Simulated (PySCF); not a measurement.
# CF2O: single-point calculation

System: CF2O, SMILES O=C(F)F.
Method: HF/STO-3G, RHF (PySCF 2.14.0).

The geometry comes from this level: PBE0-D4/def2-TZVP.

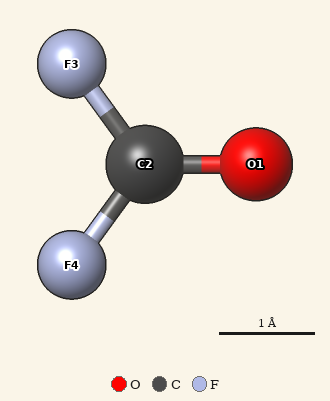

Figure 1. The structure as given in the input (ball-and-stick view, seen on its broad side; atoms are numbered from 1 in the order of the input). Bond lengths as drawn: C–F 1.31 Å and C–O 1.17 Å.

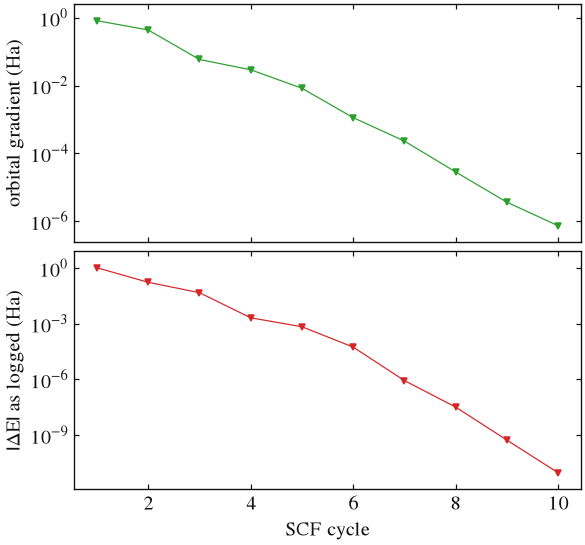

Figure 2. Convergence of the self-consistent field: orbital gradient and size of the energy change against the SCF cycle. The residual falls at every step.

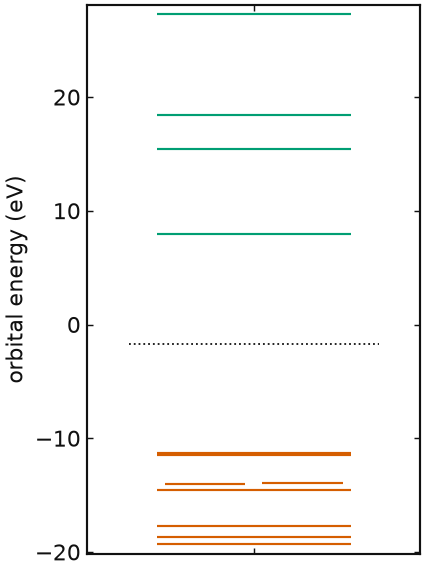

Figure 3. Orbital energies near the frontier; the dotted line parts filled from empty levels, and levels within 0.02 eV of each other stand side by side. Highest filled −11.32 eV, lowest empty 7.98 eV, 19.30 eV apart.

The input that produced these results follows, with the program's output.

**The input (run.py)**
```python
# O=C(F)F
from pyscf import gto, scf

mol = gto.M(
    atom='start.xyz',
    verbose=4,
    charge=0,
    basis='sto-3g',
    max_memory=1860,
)

myscf = scf.RHF(mol)
myscf.conv_tol = 1e-10
myscf.kernel()
if not myscf.converged:
    myscf = myscf.newton().run(myscf.mo_coeff, myscf.mo_occ)

e_final = myscf.e_tot
print('E = %.10f Eh' % e_final)
```

**File start.xyz**
```
4
CF2O
O     -1.242660    -0.157400     0.153910
C     -0.091830    -0.011630     0.011370
F      0.845490    -0.826670     0.424670
F      0.488990     0.995700    -0.589960
```

Run as:
```bash
OMP_NUM_THREADS=1 python run.py
```

**What the program printed**
```
PySCF version 2.14.0

[INPUT] num. atoms = 4
[INPUT] num. electrons = 32
[INPUT] charge = 0
[INPUT] spin (= nelec alpha-beta = 2S) = 0
[INPUT] symmetry False subgroup None
[INPUT] Mole.unit = angstrom
[INPUT] Symbol           X                Y                Z      unit          X                Y                Z       unit  Magmom
[INPUT]  1 O     -1.242660000000  -0.157400000000   0.153910000000 AA   -2.348287065952  -0.297442892007   0.290847747832 Bohr   0.0
[INPUT]  2 C     -0.091830000000  -0.011630000000   0.011370000000 AA   -0.173533550019  -0.021977514829   0.021486186036 Bohr   0.0
[INPUT]  3 F      0.845490000000  -0.826670000000   0.424670000000 AA    1.597744541059  -1.562179895394   0.802509993319 Bohr   0.0
[INPUT]  4 F      0.488990000000   0.995700000000  -0.589960000000 AA    0.924057177651   1.881600302229  -1.114862824448 Bohr   0.0

nuclear repulsion = 120.136422997528
number of shells = 12
number of NR pGTOs = 60
number of NR cGTOs = 20
basis = sto-3g
ecp = {}

******** <class 'pyscf.scf.hf.RHF'> ********
method = RHF
initial guess = minao
damping factor = 0
level_shift factor = 0
DIIS = <class 'pyscf.scf.diis.CDIIS'>
diis_start_cycle = 1
diis_space = 8
diis_damp = 0
SCF conv_tol = 1e-10
SCF conv_tol_grad = None
SCF max_cycles = 50
direct_scf = True
direct_scf_tol = 1e-13
Set gradient conv threshold to 1e-05
Initial guess from minao.
init E= -308.118615242318
  HOMO = -0.442587746035177  LUMO = 0.173237958372182  gap/eV = 16.75747
cycle= 1 E= -307.078789288297  delta_E= 1.04  |g|= 0.82  |ddm|= 2.85
  HOMO = -0.320880110623381  LUMO = 0.219059890528986  gap/eV = 14.69252
cycle= 2 E= -307.250120333317  delta_E= -0.171  |g|= 0.437  |ddm|=  1.4
  HOMO = -0.423190091212915  LUMO = 0.266204936673961  gap/eV = 18.75939
cycle= 3 E= -307.297330532223  delta_E= -0.0472  |g|= 0.0588  |ddm|= 0.513
  HOMO = -0.403409796541512  LUMO = 0.291375005514066  gap/eV = 18.90606
cycle= 4 E= -307.299422598219  delta_E= -0.00209  |g|= 0.0292  |ddm|= 0.109
  HOMO = -0.413686413128895  LUMO = 0.293821706616876  gap/eV = 19.25228
cycle= 5 E= -307.300109189183  delta_E= -0.000687  |g|= 0.00832  |ddm|= 0.0873
  HOMO = -0.415404711246111  LUMO = 0.292878180245411  gap/eV = 19.27336
cycle= 6 E= -307.300164073567  delta_E= -5.49e-05  |g|= 0.00113  |ddm|= 0.029
  HOMO = -0.416095067406867  LUMO = 0.293374176741672  gap/eV = 19.30564
cycle= 7 E= -307.300164934206  delta_E= -8.61e-07  |g|= 0.00023  |ddm|= 0.00374
  HOMO = -0.416052387013754  LUMO = 0.293330833868195  gap/eV = 19.30330
cycle= 8 E= -307.300164966336  delta_E= -3.21e-08  |g|= 2.82e-05  |ddm|= 0.000606
  HOMO = -0.416049060578149  LUMO = 0.293329275422403  gap/eV = 19.30317
cycle= 9 E= -307.30016496687  delta_E= -5.33e-10  |g|= 3.62e-06  |ddm|= 7.66e-05
  HOMO = -0.416049568017877  LUMO = 0.29332879627983  gap/eV = 19.30317
cycle= 10 E= -307.300164966879  delta_E= -9.21e-12  |g|= 7.3e-07  |ddm|= 9.43e-06
  HOMO = -0.416049512956742  LUMO = 0.293328856349106  gap/eV = 19.30317
Extra cycle  E= -307.300164966879  delta_E= 1.14e-13  |g|= 3.07e-07  |ddm|= 1.44e-06
converged SCF energy = -307.300164966879
E = -307.3001649669 Eh
```

**Summary**

| quantity | value |
| --- | --- |
| outcome | converged |
| total energy | −307.300165 hartree |
| basis functions | 20 |
| HOMO | −11.32 eV |
| LUMO | 7.98 eV |
| dipole moment | 0.89 D |
| hardware | 1 thread of Arm Neoverse V1, 24 GiB of memory available, shared host |
| wall time | 0.7 s |
| peak memory | 0.099 GiB |
